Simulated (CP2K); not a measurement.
# Inner-shell spectrum of fluoride dihydrate, part 2 of 2

Where do the core excitations of fluoride dihydrate lie (F K and O K edges), and which settings decide that?

CP2K 2026.2; core excitations of fluoride dihydrate by linear-response TDDFT with core-valence separation.

So far. Step 2 (Relaxing the start structure): The optimisation converged. Bond lengths (Å): O–H 0.969 to 1.037. Step 4 (GW2X correction, F K edge): Against PBEh(45%) in aug-cc-pVDZ, the leading line moves by +5.43 eV, to 687.41 eV.

**6. GW2X correction, O K edge**

Level of this step: core excitations by linear-response TDDFT with core-valence separation, all-electron GAPW, PBEh(45%), GW2X correction of the core level (CP2K).

Changed: GW2X switched on. The orbitals of the earlier run with this functional and basis are copied in, so most of the SCF is skipped.

run.inp

```
&GLOBAL
  PROJECT mol
  RUN_TYPE ENERGY
  PRINT_LEVEL LOW
  PREFERRED_DIAG_LIBRARY SCALAPACK
&END GLOBAL
&FORCE_EVAL
  &DFT
    BASIS_SET_FILE_NAME EMSL_BASIS_SETS
    POTENTIAL_FILE_NAME POTENTIAL
    AUTO_BASIS RI_XAS MEDIUM
    CHARGE -1
    &MGRID
      CUTOFF 300
      REL_CUTOFF 50
      NGRIDS 5
    &END MGRID
    &QS
      METHOD GAPW
    &END QS
    &POISSON
      PERIODIC NONE
      PSOLVER WAVELET
    &END POISSON
    &SCF
      SCF_GUESS RESTART
      EPS_SCF 1.0E-07
      MAX_SCF 60
    &END SCF
    &XC
      &XC_FUNCTIONAL
        &HYB_GGA_XC_PBEH
          _BETA 0.45
        &END HYB_GGA_XC_PBEH
      &END XC_FUNCTIONAL
      &HF
        FRACTION 0.45
        &MEMORY
          MAX_MEMORY 4800
        &END MEMORY
      &END HF
    &END XC
    &XAS_TDP
      &DONOR_STATES
        DEFINE_EXCITED BY_INDEX
        ATOM_LIST 2 3
        STATE_TYPES 1s 1s
        N_SEARCH 3
        LOCALIZE
      &END DONOR_STATES
      TAMM_DANCOFF T
      N_EXCITED 24
      GRID O 150 200
      &KERNEL
        RI_REGION 3
        &XC_FUNCTIONAL
          &HYB_GGA_XC_PBEH
            _BETA 0.45
          &END HYB_GGA_XC_PBEH
        &END XC_FUNCTIONAL
        &EXACT_EXCHANGE
          FRACTION 0.45
        &END EXACT_EXCHANGE
      &END KERNEL
      &GW2X
      &END GW2X
    &END XAS_TDP
    &LOCALIZE
    &END LOCALIZE
  &END DFT
  &SUBSYS
    &CELL
      ABC 13 13 13
      PERIODIC NONE
    &END CELL
    &TOPOLOGY
      &CENTER_COORDINATES
      &END CENTER_COORDINATES
    &END TOPOLOGY
    &COORD
      F    -0.041755    0.297178    0.003375
      O    -1.113035   -0.060705   -2.223433
      O     1.115778    0.119078    2.226439
      H    -1.929263   -0.504465   -1.949379
      H    -0.639512    0.098194   -1.314149
      H     0.608401    0.198050    1.327605
      H     1.999386   -0.147331    1.929542
    &END COORD
    &KIND F
      BASIS_SET aug-cc-pVDZ
      POTENTIAL ALL
    &END KIND
    &KIND O
      BASIS_SET aug-cc-pVDZ
      POTENTIAL ALL
    &END KIND
    &KIND H
      BASIS_SET aug-cc-pVDZ
      POTENTIAL ALL
    &END KIND
  &END SUBSYS
&END FORCE_EVAL
```

Launch:

```console
$ OMP_NUM_THREADS=2 cp2k.psmp -i run.inp -o run.out
```

Numbers of over 12 decimals in the logs are rounded to 6 here.

What it wrote:

```text
 [... SCF ...]
 Total energy:                                              -252.564309
 [...]
  # Start of calculations for donor state of type 1s for atom   2 of kind O
    The following localized MO(s) have been associated with the donor state(s)
    based on the overlap with the components of a minimal STO basis:
                                             Spin   MO index     overlap(sum)
                                                1          3          0.99778
[...]
4                        0.000035
      Final GW2X shift for this donor MO (eV):   5.601373
    Calculations done:
    First singlet XAS excitation energy (eV):                533.922448
    Ionization potentials for XPS (GW2X):                    532.893225
  !===========================================================================!
  !     End of TDDFPT driven X-rays absorption spectroscopy calculations      !
  !===========================================================================!
 ENERGY| Total FORCE_EVAL ( QS ) energy [hartree]           -251.567512
```

Elapsed: 12 s, on 2 threads of Arm Neoverse V2, shared host; peak memory 1.2 GiB.

The closing ENERGY line (-251.568 Ha) differs from the SCF total energy (-252.564 Ha); it is printed after the GW2X step and isn't used here.

Against PBEh(45%) in aug-cc-pVDZ, the leading lines move by +5.59 eV (O2, to 533.86) and +5.60 eV (O3, to 533.92).

```
atom  GW2X shift (eV)  core ionisation energy (eV)  leading line (eV)  term value (eV)
  O2             5.58                       532.80             533.86            -1.06
  O3             5.60                       532.89             533.92            -1.03
```

**7. Another functional, F K edge**

Changed: functional from PBEh(45%) to PBE.

run.inp

```
&GLOBAL
  PROJECT mol
  RUN_TYPE ENERGY
  PRINT_LEVEL LOW
  PREFERRED_DIAG_LIBRARY SCALAPACK
&END GLOBAL
&FORCE_EVAL
  &DFT
    BASIS_SET_FILE_NAME EMSL_BASIS_SETS
    POTENTIAL_FILE_NAME POTENTIAL
    AUTO_BASIS RI_XAS MEDIUM
    CHARGE -1
    &MGRID
      CUTOFF 300
      REL_CUTOFF 50
      NGRIDS 5
    &END MGRID
    &QS
      METHOD GAPW
    &END QS
    &POISSON
      PERIODIC NONE
      PSOLVER WAVELET
    &END POISSON
    &SCF
      SCF_GUESS ATOMIC
      EPS_SCF 1.0E-07
      MAX_SCF 60
    &END SCF
    &XC
      &XC_FUNCTIONAL
        &PBE
        &END PBE
      &END XC_FUNCTIONAL
    &END XC
    &XAS_TDP
      &DONOR_STATES
        DEFINE_EXCITED BY_INDEX
        ATOM_LIST 1
        STATE_TYPES 1s
        N_SEARCH 3
        LOCALIZE
      &END DONOR_STATES
      TAMM_DANCOFF T
      N_EXCITED 24
      GRID F 150 200
      &KERNEL
        RI_REGION 3
        &XC_FUNCTIONAL
          &PBE
          &END PBE
        &END XC_FUNCTIONAL
      &END KERNEL
    &END XAS_TDP
    &LOCALIZE
    &END LOCALIZE
  &END DFT
  &SUBSYS
    &CELL
      ABC 13 13 13
      PERIODIC NONE
    &END CELL
    &TOPOLOGY
      &CENTER_COORDINATES
      &END CENTER_COORDINATES
    &END TOPOLOGY
    &COORD
      F    -0.041755    0.297178    0.003375
      O    -1.113035   -0.060705   -2.223433
      O     1.115778    0.119078    2.226439
      H    -1.929263   -0.504465   -1.949379
      H    -0.639512    0.098194   -1.314149
      H     0.608401    0.198050    1.327605
      H     1.999386   -0.147331    1.929542
    &END COORD
    &KIND F
      BASIS_SET aug-cc-pVDZ
      POTENTIAL ALL
    &END KIND
    &KIND O
      BASIS_SET aug-cc-pVDZ
      POTENTIAL ALL
    &END KIND
    &KIND H
      BASIS_SET aug-cc-pVDZ
      POTENTIAL ALL
    &END KIND
  &END SUBSYS
&END FORCE_EVAL
```

What it wrote:

```text
 [... SCF ...]
 Total energy:                                              -252.572954
 [...]
  # Start of calculations for donor state of type 1s for atom   1 of kind F
    The following localized MO(s) have been associated with the donor state(s)
    based on the overlap with the components of a minimal STO basis:
                                             Spin   MO index     overlap(sum)
                                                1          1          0.99812
    The next best overlap for spin 1 is 0.00000 for MO with index    1
    Mulliken population analysis retricted to the associated MO(s) yields:
                                                  Spin  MO index     charge
                                                     1         1      0.998
    Calculations done:
    First singlet XAS excitation energy (eV):                655.167365
  !===========================================================================!
  !     End of TDDFPT driven X-rays absorption spectroscopy calculations      !
  !===========================================================================!
 ENERGY| Total FORCE_EVAL ( QS ) energy [hartree]           -252.572954
```

Wall time 29 s (2 threads); peak memory 1.1 GiB; 45 s of CPU time.

For F1 the rule picks another line of the list in the two runs, so no shift is given.

**8. Another basis, F K edge**

Changed: basis from aug-cc-pVDZ to pc-1.

run.inp

```
&GLOBAL
  PROJECT mol
  RUN_TYPE ENERGY
  PRINT_LEVEL LOW
  PREFERRED_DIAG_LIBRARY SCALAPACK
&END GLOBAL
&FORCE_EVAL
  &DFT
    BASIS_SET_FILE_NAME EMSL_BASIS_SETS
    POTENTIAL_FILE_NAME POTENTIAL
    AUTO_BASIS RI_XAS MEDIUM
    CHARGE -1
    &MGRID
      CUTOFF 300
      REL_CUTOFF 50
      NGRIDS 5
    &END MGRID
    &QS
      METHOD GAPW
    &END QS
    &POISSON
      PERIODIC NONE
      PSOLVER WAVELET
    &END POISSON
    &SCF
      SCF_GUESS ATOMIC
      EPS_SCF 1.0E-07
      MAX_SCF 60
    &END SCF
    &XC
      &XC_FUNCTIONAL
        &HYB_GGA_XC_PBEH
          _BETA 0.45
        &END HYB_GGA_XC_PBEH
      &END XC_FUNCTIONAL
      &HF
        FRACTION 0.45
        &MEMORY
          MAX_MEMORY 4800
        &END MEMORY
      &END HF
    &END XC
    &XAS_TDP
      &DONOR_STATES
        DEFINE_EXCITED BY_INDEX
        ATOM_LIST 1
        STATE_TYPES 1s
        N_SEARCH 3
        LOCALIZE
      &END DONOR_STATES
      TAMM_DANCOFF T
      N_EXCITED 24
      GRID F 150 200
      &KERNEL
        RI_REGION 3
        &XC_FUNCTIONAL
          &HYB_GGA_XC_PBEH
            _BETA 0.45
          &END HYB_GGA_XC_PBEH
        &END XC_FUNCTIONAL
        &EXACT_EXCHANGE
          FRACTION 0.45
        &END EXACT_EXCHANGE
      &END KERNEL
    &END XAS_TDP
    &LOCALIZE
    &END LOCALIZE
  &END DFT
  &SUBSYS
    &CELL
      ABC 13 13 13
      PERIODIC NONE
    &END CELL
    &TOPOLOGY
      &CENTER_COORDINATES
      &END CENTER_COORDINATES
    &END TOPOLOGY
    &COORD
      F    -0.041755    0.297178    0.003375
      O    -1.113035   -0.060705   -2.223433
      O     1.115778    0.119078    2.226439
      H    -1.929263   -0.504465   -1.949379
      H    -0.639512    0.098194   -1.314149
      H     0.608401    0.198050    1.327605
      H     1.999386   -0.147331    1.929542
    &END COORD
    &KIND F
      BASIS_SET pc-1
      POTENTIAL ALL
    &END KIND
    &KIND O
      BASIS_SET pc-1
      POTENTIAL ALL
    &END KIND
    &KIND H
      BASIS_SET pc-1
      POTENTIAL ALL
    &END KIND
  &END SUBSYS
&END FORCE_EVAL
```

What it wrote:

```text
 [... SCF ...]
 Total energy:                                              -252.446303
 [...]
  # Start of calculations for donor state of type 1s for atom   1 of kind F
    The following localized MO(s) have been associated with the donor state(s)
    based on the overlap with the components of a minimal STO basis:
                                             Spin   MO index     overlap(sum)
                                                1          1          0.99937
    The next best overlap for spin 1 is 0.00000 for MO with index    1
    Mulliken population analysis retricted to the associated MO(s) yields:
                                                  Spin  MO index     charge
                                                     1         1      1.000
    Calculations done:
    First singlet XAS excitation energy (eV):                679.696621
  !===========================================================================!
  !     End of TDDFPT driven X-rays absorption spectroscopy calculations      !
  !===========================================================================!
 ENERGY| Total FORCE_EVAL ( QS ) energy [hartree]           -252.446303
```

Wall time 24 s (2 threads); peak memory 1.1 GiB; 37 s of CPU time.

For F1 the rule picks another line of the list in the two runs, so no shift is given.

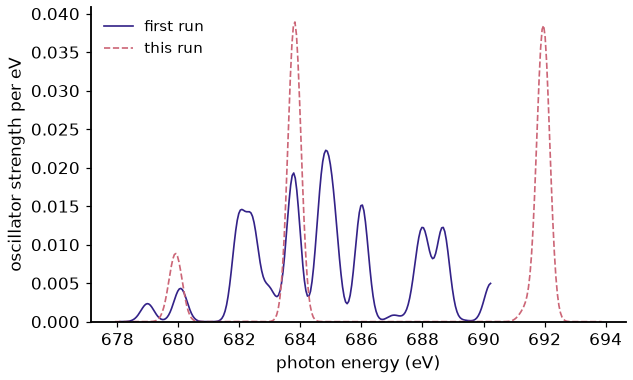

This run beside the first.

**9. Another functional, O K edge**

Changed: functional from PBEh(45%) to PBE. The orbitals of the earlier run with this functional and basis are copied in, so most of the SCF is skipped.

run.inp

```
&GLOBAL
  PROJECT mol
  RUN_TYPE ENERGY
  PRINT_LEVEL LOW
  PREFERRED_DIAG_LIBRARY SCALAPACK
&END GLOBAL
&FORCE_EVAL
  &DFT
    BASIS_SET_FILE_NAME EMSL_BASIS_SETS
    POTENTIAL_FILE_NAME POTENTIAL
    AUTO_BASIS RI_XAS MEDIUM
    CHARGE -1
    &MGRID
      CUTOFF 300
      REL_CUTOFF 50
      NGRIDS 5
    &END MGRID
    &QS
      METHOD GAPW
    &END QS
    &POISSON
      PERIODIC NONE
      PSOLVER WAVELET
    &END POISSON
    &SCF
      SCF_GUESS RESTART
      EPS_SCF 1.0E-07
      MAX_SCF 60
    &END SCF
    &XC
      &XC_FUNCTIONAL
        &PBE
        &END PBE
      &END XC_FUNCTIONAL
    &END XC
    &XAS_TDP
      &DONOR_STATES
        DEFINE_EXCITED BY_INDEX
        ATOM_LIST 2 3
        STATE_TYPES 1s 1s
        N_SEARCH 3
        LOCALIZE
      &END DONOR_STATES
      TAMM_DANCOFF T
      N_EXCITED 24
      GRID O 150 200
      &KERNEL
        RI_REGION 3
        &XC_FUNCTIONAL
          &PBE
          &END PBE
        &END XC_FUNCTIONAL
      &END KERNEL
    &END XAS_TDP
    &LOCALIZE
    &END LOCALIZE
  &END DFT
  &SUBSYS
    &CELL
      ABC 13 13 13
      PERIODIC NONE
    &END CELL
    &TOPOLOGY
      &CENTER_COORDINATES
      &END CENTER_COORDINATES
    &END TOPOLOGY
    &COORD
      F    -0.041755    0.297178    0.003375
      O    -1.113035   -0.060705   -2.223433
      O     1.115778    0.119078    2.226439
      H    -1.929263   -0.504465   -1.949379
      H    -0.639512    0.098194   -1.314149
      H     0.608401    0.198050    1.327605
      H     1.999386   -0.147331    1.929542
    &END COORD
    &KIND F
      BASIS_SET aug-cc-pVDZ
      POTENTIAL ALL
    &END KIND
    &KIND O
      BASIS_SET aug-cc-pVDZ
      POTENTIAL ALL
    &END KIND
    &KIND H
      BASIS_SET aug-cc-pVDZ
      POTENTIAL ALL
    &END KIND
  &END SUBSYS
&END FORCE_EVAL
```

What it wrote:

```text
 [... SCF ...]
 Total energy:                                              -252.572954
 [...]
  # Start of calculations for donor state of type 1s for atom   2 of kind O
    The following localized MO(s) have been associated with the donor state(s)
    based on the overlap with the components of a minimal STO basis:
                                             Spin   MO index     overlap(sum)
                                                1          3          0.99695
[...]
Mulliken population analysis retricted to the associated MO(s) yields:
                                                  Spin  MO index     charge
                                                     1         2      0.997
    Calculations done:
    First singlet XAS excitation energy (eV):                508.189456
  !===========================================================================!
  !     End of TDDFPT driven X-rays absorption spectroscopy calculations      !
  !===========================================================================!
 ENERGY| Total FORCE_EVAL ( QS ) energy [hartree]           -252.572954
```

Run time: 9.4 s. Hardware: 2 threads; peak memory 1.1 GiB; 16 s of CPU time.

Against PBEh(45%) in aug-cc-pVDZ, the leading lines move by -19.94 eV (O2, to 508.33) and -19.93 eV (O3, to 508.39); the strength of O2's goes from 0.0105 to 0.0016, so the two may not be the same state. The next line of O2 over the strength cut lies 3.29 eV higher, against 2.14.

**10. Another basis, O K edge**

Changed: basis from aug-cc-pVDZ to pc-1. The orbitals of the earlier run with this functional and basis are copied in, so most of the SCF is skipped.

run.inp

```
&GLOBAL
  PROJECT mol
  RUN_TYPE ENERGY
  PRINT_LEVEL LOW
  PREFERRED_DIAG_LIBRARY SCALAPACK
&END GLOBAL
&FORCE_EVAL
  &DFT
    BASIS_SET_FILE_NAME EMSL_BASIS_SETS
    POTENTIAL_FILE_NAME POTENTIAL
    AUTO_BASIS RI_XAS MEDIUM
    CHARGE -1
    &MGRID
      CUTOFF 300
      REL_CUTOFF 50
      NGRIDS 5
    &END MGRID
    &QS
      METHOD GAPW
    &END QS
    &POISSON
      PERIODIC NONE
      PSOLVER WAVELET
    &END POISSON
    &SCF
      SCF_GUESS RESTART
      EPS_SCF 1.0E-07
      MAX_SCF 60
    &END SCF
    &XC
      &XC_FUNCTIONAL
        &HYB_GGA_XC_PBEH
          _BETA 0.45
        &END HYB_GGA_XC_PBEH
      &END XC_FUNCTIONAL
      &HF
        FRACTION 0.45
        &MEMORY
          MAX_MEMORY 4800
        &END MEMORY
      &END HF
    &END XC
    &XAS_TDP
      &DONOR_STATES
        DEFINE_EXCITED BY_INDEX
        ATOM_LIST 2 3
        STATE_TYPES 1s 1s
        N_SEARCH 3
        LOCALIZE
      &END DONOR_STATES
      TAMM_DANCOFF T
      N_EXCITED 24
      GRID O 150 200
      &KERNEL
        RI_REGION 3
        &XC_FUNCTIONAL
          &HYB_GGA_XC_PBEH
            _BETA 0.45
          &END HYB_GGA_XC_PBEH
        &END XC_FUNCTIONAL
        &EXACT_EXCHANGE
          FRACTION 0.45
        &END EXACT_EXCHANGE
      &END KERNEL
    &END XAS_TDP
    &LOCALIZE
    &END LOCALIZE
  &END DFT
  &SUBSYS
    &CELL
      ABC 13 13 13
      PERIODIC NONE
    &END CELL
    &TOPOLOGY
      &CENTER_COORDINATES
      &END CENTER_COORDINATES
    &END TOPOLOGY
    &COORD
      F    -0.041755    0.297178    0.003375
      O    -1.113035   -0.060705   -2.223433
      O     1.115778    0.119078    2.226439
      H    -1.929263   -0.504465   -1.949379
      H    -0.639512    0.098194   -1.314149
      H     0.608401    0.198050    1.327605
      H     1.999386   -0.147331    1.929542
    &END COORD
    &KIND F
      BASIS_SET pc-1
      POTENTIAL ALL
    &END KIND
    &KIND O
      BASIS_SET pc-1
      POTENTIAL ALL
    &END KIND
    &KIND H
      BASIS_SET pc-1
      POTENTIAL ALL
    &END KIND
  &END SUBSYS
&END FORCE_EVAL
```

What it wrote:

```text
 [... SCF ...]
 Total energy:                                              -252.446303
 [...]
  # Start of calculations for donor state of type 1s for atom   2 of kind O
    The following localized MO(s) have been associated with the donor state(s)
    based on the overlap with the components of a minimal STO basis:
                                             Spin   MO index     overlap(sum)
                                                1          3          0.99942
[...]
Mulliken population analysis retricted to the associated MO(s) yields:
                                                  Spin  MO index     charge
                                                     1         2      1.000
    Calculations done:
    First singlet XAS excitation energy (eV):                528.238311
  !===========================================================================!
  !     End of TDDFPT driven X-rays absorption spectroscopy calculations      !
  !===========================================================================!
 ENERGY| Total FORCE_EVAL ( QS ) energy [hartree]           -252.446303
```

Wall time 7.6 s (2 threads); peak memory 1.1 GiB.

Against PBEh(45%) in aug-cc-pVDZ, the leading lines move by -0.07 eV (O2, to 528.20) and -0.08 eV (O3, to 528.24); the strength of O2's goes from 0.0105 to 0.0246. The next line of O2 over the strength cut lies 3.63 eV higher, against 2.14.

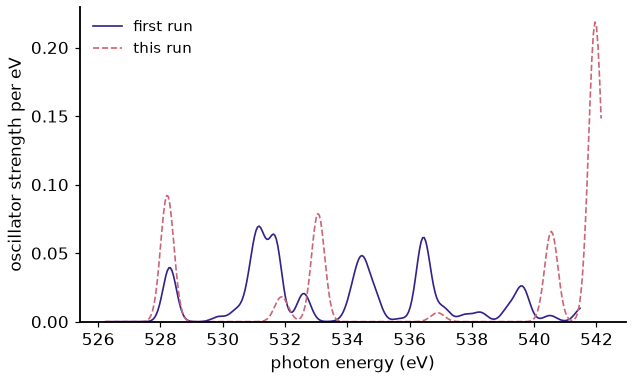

This run beside the first.

**11. The F K edge level by level**

```
           level  exact exchange (%)  F1 (eV)
             PBE                   0   661.23
       PBEh(45%)                  45  681.98*
PBEh(45%) + GW2X                  45  687.41*
```

Leading lines; a star marks one with a weaker line over the strength cut below it.

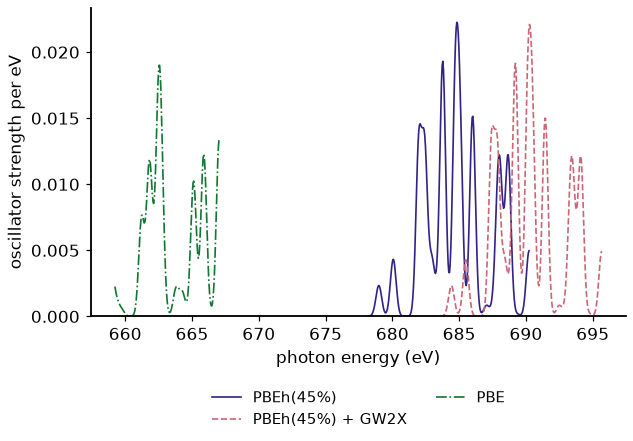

The spectrum at each level.

**12. The O K edge level by level**

```
           level  exact exchange (%)  O2 (eV)  O3 (eV)
             PBE                   0   508.33   508.39
       PBEh(45%)                  45   528.27   528.32
PBEh(45%) + GW2X                  45   533.86   533.92
```

Leading lines.

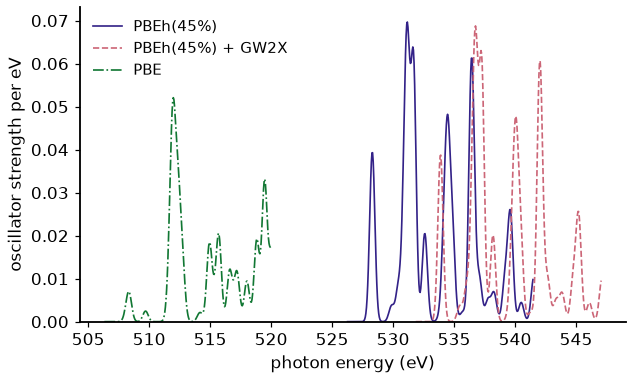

The spectrum at each level.

**13. Results**

| Item | Value |
| --- | --- |
| F 1s ionisation energy, PBEh(45%) + GW2X | F1 682.16 eV |
| O 1s ionisation energy, PBEh(45%) + GW2X | O2 532.80 and O3 532.89 eV |
| F K edge, leading lines, PBEh(45%) + GW2X | F1 687.41 eV |
| O K edge, leading lines, PBEh(45%) + GW2X | O2 533.86 eV and O3 533.92 eV |

At the O K edge the leading line of O2 moves from 508.3 eV (PBE) to 528.3 eV (PBEh(45%)); with GW2X it lies at 533.9 eV (PBEh(45%)). At PBEh(45%) + GW2X the leading lines run from O2 (bonded to 2 H, gives 1 H bond) to O3 (bonded to 2 H, gives 1 H bond) over 0.06 eV. Lines are vertical, at one geometry, with no vibrational structure. GW2X ionisation energies and lines can be off by 1 to 2 eV either way, and a good line position may hide errors that cancel. These values hold no scalar relativity, about 0.7 eV for F 1s. Rydberg lines, and the discretised continuum above threshold, depend on the basis and the box. This is one low-energy arrangement of the cluster, relaxed without a dispersion correction; others exist. The ion (charge -1) is isolated, with no counter-ion or solvent. In an isolated anion many lines lie above the ionisation threshold and are held only by the finite basis.

[Banner, clock and machine lines of the logs are left out without a mark of their own.]

[Logs are printed without paths, hosts, clocks, repeated set-up lines and the standing remarks that a program may print on its own settings, such as how far it seeks lower states.]

[Hosts, paths, dates, database ids (printed as entryN), source tags and the programs' standing remarks are cut or masked in the printed files.]
